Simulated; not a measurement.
**SnPb3O4: further runs on a relaxed guess**

Aim: for this structure of SnPb3O4, get the carriers' masses and repeat the electronic structure at other levels of theory.

Method: DFT PBE, scalar-relativistic, plane waves, PAW, unless a step names another level.

1 further run of the same task is left out (it didn't finish).

### Step 1. Starting point

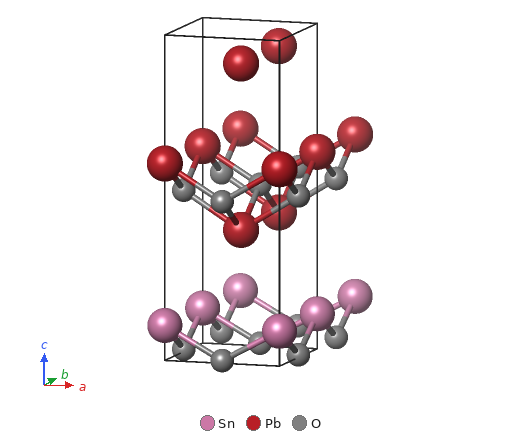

Start, viewed slightly off an axis; tin pink, lead red, oxygen grey. 1×2×1 cells are drawn. Atoms on the faces are drawn again on the opposite ones.

Structure file:

```
Sn Pb O
1.0
     4.00177    0.00000    0.00000
     0.00000    4.00177    0.00000
     0.00000    0.00000   10.91300
Sn Pb O
1 3 4
Direct
  0.00000 0.00000 0.10756
  0.00000 0.00000 0.60518
  0.50000 0.50000 0.38324
  0.50000 0.50000 0.89447
  0.00000 0.50000 0.00831
  0.00000 0.50000 0.49647
  0.50000 0.00000 0.00831
  0.50000 0.00000 0.49647
```

The cell was relaxed beforehand at this level, from a generated guess; it is a trial structure. At a tolerance of 0.02 Å it has space group P4mm (No. 99); it has 21.85 Å³/atom, an uncorrected energy of -1.13 eV/atom over the elements and, on its mesh, gap 1.48 eV.

### Step 2. Band edges anywhere in the zone

input.yaml

```yaml
crystal:
  lattice:
    - [4.0017672148, 0.0, 0.0]
    - [0.0, 4.0017672148, 0.0]
    - [0.0, 0.0, 10.9130013205]
  atoms:
    - { symbol: Sn, position: [0.0, 0.0, 0.1075554821] }
    - { symbol: Pb, position: [0.0, 0.0, 0.605175466] }
    - { symbol: Pb, position: [0.5, 0.5, 0.3832432409] }
    - { symbol: Pb, position: [0.5, 0.5, 0.8944652864] }
    - { symbol: O, position: [0.0, 0.5, 0.0083129253] }
    - { symbol: O, position: [0.0, 0.5, 0.496467337] }
    - { symbol: O, position: [0.5, 0.0, 0.0083129253] }
    - { symbol: O, position: [0.5, 0.0, 0.496467337] }
basis:
  ecutwfc: 420
kpoints:
  mp_grid: { grid: [8, 8, 4] }
  band_path: { path: [VBM, CBM], npoints: 2 }
hamiltonian:
  xc: pbe
scf:
  occupations: { method: gaussian, width: 0.02 }
output:
  forces: false
  stress: false
  eigenvalues: true
checkpoint:
  read: start.run
  write: ck
  compress: false
  write_wavefunctions: false
  write_every: 100000
```

Launch:

```console
dft run input.yaml --threads 1 --pin off --max-ram 2560MiB --backend cpu --events-out ev --progress --plain --runs-dir out
```

Output:

```text
Warning: checkpoint.read: basis.xc_grid differs: saved 2, current 1 (points along each axis for each point of the dense box; where the key is left out runs that use forces, runs that use the stress, dielectric runs by a finite field, finite-displacement phonons, runs of phonons.displacement_patterns under a GGA or a meta-GGA, phonons by method: dfpt, dielectric runs by the response, runs on support functions, runs on PAW files under a meta-GGA or a hybrid on one, runs at kind: all_electron or under a hybrid on a GGA, runs under a text's formulas of a gradient, and runs on PAW files that evaluate rPW86 or Becke's exchange or LYP's correlation can take a finer level, which can go by the root key accuracy; a number is taken as typed: the saved number, typed, holds this deck to the state's level, where the deck is accepted there); the SCF iterates at this deck's level from the saved density; a trajectory continued from that state goes on on another energy surface; basis.xc_grid: 2, typed and accepted, keeps it on the saved one
Warning: RAYON_NUM_THREADS=1 ignored (pool sized by the plan → 1); use --threads N
Engine: dft, x86_64-unknown-linux-gnu
Pseudopotentials: kind: paw
Pseudopotential: Sn, paw, valence charge 14, recommended cutoff 420 eV (normal), Sn.paw
Pseudopotential: Pb, paw, valence charge 14, recommended cutoff 420 eV (normal), Pb.paw
Pseudopotential: O, paw, valence charge 6, recommended cutoff 420 eV (normal), O.paw
Functional definition: PBE
  parameter kappa = 0.804
  parameter beta = 0.06672455060314922
  exchange = pbe_x(kappa = kappa, mu = beta*pi^2/3)
  correlation = pbe_c(beta = beta)
Crystal: 8 atoms, lattice volume = 174.762 Å³
Basis set: ecut = 420 eV, 3429 PW (Γ)
Bands: 48, of which v1, the nominal top of the filled ones, is band 40 counted from 1 (39 counted from 0)
Symmetry: 8 space group operations
Space group: P4mm (ITA 99), of the structure as read, at distance tolerance 5.6e-5 Å
k-points: 45 of 256 (time reversal used)
Non-local potential: Sn, projectors of the file, l = 0: 2, l = 1: 2, l = 2: 2, l = 3: 2
Non-local potential: Pb, projectors of the file, l = 0: 2, l = 1: 2, l = 2: 2, l = 3: 2
Non-local potential: O, projectors of the file, l = 0: 2, l = 1: 2, l = 2: 1
PAW form: soft (Blöchl's): semilocal exchange-correlation on the pseudo side does not see the compensation charge
PAW one-centre angular grid: Sn, 590 points (default); XC on 64 Gauss nodes
PAW one-centre angular grid: Pb, 590 points (default); XC on 64 Gauss nodes
PAW one-centre angular grid: O, 110 points (default); XC on 64 Gauss nodes
Initial density: read from a saved state, or passed on in memory by an earlier SCF of this step, an earlier step, the calling program or the single point that the run made first
Initial wavefunctions: pseudopotential atomic-orbital guess
Functional: x = pbe(κ = 0.804, μ = 0.2195149727645171), c = pbe(β = 0.06672455060314922)
iter 1 solved again at ethr=1.90e-7 eV; its pass at ethr=3.10e-3 eV (dr2=1.52e-4 eV) is discarded
SCF iter   1: F=—  HF=-44012.390753 eV  |F-HF|=—  |Δ(HF+E_count)|=         —  Δρ=4.89e-6  dr2=5.43e-8  ethr=1.90e-7  ⟨swp⟩=3.3  Hψ=15592  notcnv=0
eigensolver tolerance schedule: the retry pair's looser diagonalisation over-reported the residual by 2798.08 of it (diagonalisation noise at 0.21 of the residual, at the tolerance the schedule requests for it); recorded, not acted on — ethr = c·dr2/N_el stays at c = 1.0e-1
preconditioner: auto → Resta (q_TF=auto, 2.395 Å⁻¹)  ε∞=3.6  [insulator: Δε(μ)=1.478 eV  Ē_g=15.731 eV  σ=0.020 eV  W_gap=1.00  n_scr=48 (ndim 8)  ℏωp=25.1 eV  f_vac=0.090  D(μ)=0.00/eV (n_scr^D=0)  ε∞_Penn≈3.6]
SCF iter   2: F=—  HF=-44012.390745 eV  |F-HF|=—  |Δ(HF+E_count)|=   8.02e-6  Δρ=3.70e-6  dr2=2.90e-8  ethr=6.79e-11  ⟨swp⟩=7.1  Hψ=8073  notcnv=0
SCF iter   3: F=-44012.390745 eV  HF=-44012.390745 eV  |F-HF|=7.96e-9  |Δ(HF+E_count)|=   3.88e-8  Δρ=2.75e-6  dr2=1.66e-8  ethr=3.63e-11  ⟨swp⟩=1.0  Hψ=6078  notcnv=0
SCF 1 converged in 3 iterations: F = -44012.390745 eV  dr2 = 1.66e-8
NSCF: frozen V_eff on 40 k-points
NSCF: frozen V_eff on 40 k-points
NSCF: frozen V_eff on 40 k-points
NSCF: frozen V_eff on 14 k-points
NSCF: frozen V_eff on 11 k-points
NSCF: frozen V_eff on 16 k-points
NSCF: frozen V_eff on 8 k-points
NSCF: frozen V_eff on 22 k-points
NSCF: frozen V_eff on 8 k-points
NSCF: frozen V_eff on 17 k-points
NSCF: frozen V_eff on 2 k-points
NSCF: frozen V_eff on 11 k-points
NSCF: frozen V_eff on 5 k-points
NSCF: frozen V_eff on 3 k-points
SCF converged after 3 iterations
Free energy (F): -44012.390745 eV
Harris-Foulkes:  -44012.390745 eV  (|F-HF|=7.96e-9)
Internal energy: -44012.390745 eV  (E = F + TS)
E sigma→0 (E₀):  -44012.390745 eV
Fermi energy:    7.938125 eV
--- Per-component energies (eV) ---
  E_band       = -363.848022
  E_kinetic    = 1748.465440
  E_local      = -6896.692952  (includes V_loc(G=0)·N_el)
  E_nonlocal   = 1212.793420
  E_hartree    = 2970.920876
  E_xc         = -1337.886601
  E_vxc        = -866.978634  (∫ρ·V_xc dr)
  E_paw        = -35986.271416  (= ΣΔE_a)
  E_vpaw       = -1503.290729  (= ΣTr[D̂ρ^β])
  E_aug_tail   = 0.009683  (compensation charges beyond the density's cutoff)
  E_ewald      = -5723.729195
  E_smearing   = -0.000000  (= −TS)
  E_closure    = 0.000000  (closes the sum)
  Σ components = -44012.390745   (vs F -44012.390745, Δ=0.00e0)
--- Band table (eV; the first three rows and the last of 45) ---
  k-point 0: bands = ["-13.6969", "-13.4864", "-13.4864", "-13.4842", "-13.4736", "-11.3858", "-10.8482", "-10.3796", "-10.3476", "-9.1292", "-9.1292", "-9.0970", "-9.0716", "-8.6885", "-8.6885", "-8.6475", "-8.6378", "-8.5751", "-8.5025", "-8.5025", "-8.4858", "-8.4644", "-8.2420", "-7.1724", "-0.9410", "-0.1519", "1.2085", "2.4895", "2.4895", "2.8255", "3.3052", "3.3052", "4.9893", "5.0863", "5.0863", "5.6660", "5.7693", "5.7693", "6.1535", "7.1963", "8.9515", "9.1821", "11.4230", "11.4230", "11.4270", "11.6755", "12.8824", "12.8824"]
  k-point 1: bands = ["-13.6969", "-13.4864", "-13.4864", "-13.4842", "-13.4736", "-11.3858", "-10.8482", "-10.3796", "-10.3476", "-9.1292", "-9.1292", "-9.0969", "-9.0716", "-8.6884", "-8.6884", "-8.6475", "-8.6378", "-8.5751", "-8.5025", "-8.5025", "-8.4858", "-8.4644", "-8.2421", "-7.1724", "-0.8719", "-0.3120", "1.4285", "2.4900", "2.4900", "2.6465", "3.3044", "3.3044", "4.9897", "5.0863", "5.0863", "5.6662", "5.7692", "5.7692", "6.3294", "7.0797", "8.9215", "9.1569", "11.5152", "11.5249", "11.5249", "11.7185", "12.3984", "12.3984"]
  k-point 2: bands = ["-13.6969", "-13.4864", "-13.4864", "-13.4842", "-13.4736", "-11.3858", "-10.8483", "-10.3796", "-10.3476", "-9.1292", "-9.1292", "-9.0969", "-9.0716", "-8.6884", "-8.6884", "-8.6475", "-8.6378", "-8.5751", "-8.5025", "-8.5025", "-8.4858", "-8.4644", "-8.2421", "-7.1724", "-0.7485", "-0.5098", "1.7015", "2.4011", "2.4906", "2.4906", "3.3036", "3.3036", "4.9900", "5.0863", "5.0863", "5.6664", "5.7692", "5.7692", "6.6177", "6.8462", "8.8920", "9.1340", "11.6460", "11.7189", "11.7217", "11.7217", "12.0283", "12.0283"]
  k-point 44: bands = ["-13.6066", "-13.6066", "-13.4946", "-13.4806", "-13.4484", "-10.6649", "-10.6649", "-10.5414", "-10.5414", "-9.1376", "-9.0693", "-9.0519", "-8.6416", "-8.5929", "-8.5851", "-8.5851", "-8.5809", "-8.5148", "-8.5026", "-8.5026", "-8.4761", "-8.4570", "-7.6954", "-7.6954", "-1.2201", "-0.8076", "-0.6122", "-0.5189", "3.3007", "3.3007", "3.8144", "3.8144", "4.7858", "5.3943", "5.3965", "5.5636", "5.8232", "5.9779", "6.3539", "6.4010", "9.1865", "9.1865", "9.4406", "9.4406", "12.2828", "12.3363", "12.6319", "12.6657"]
```

Wall time 53 s (1 thread of Intel Xeon 6975P-C (Granite Rapids), shared host); peak memory 0.57 GiB.

start.run is the saved state of the run that this one goes on from.

(Part 1 of 2 ends here.)
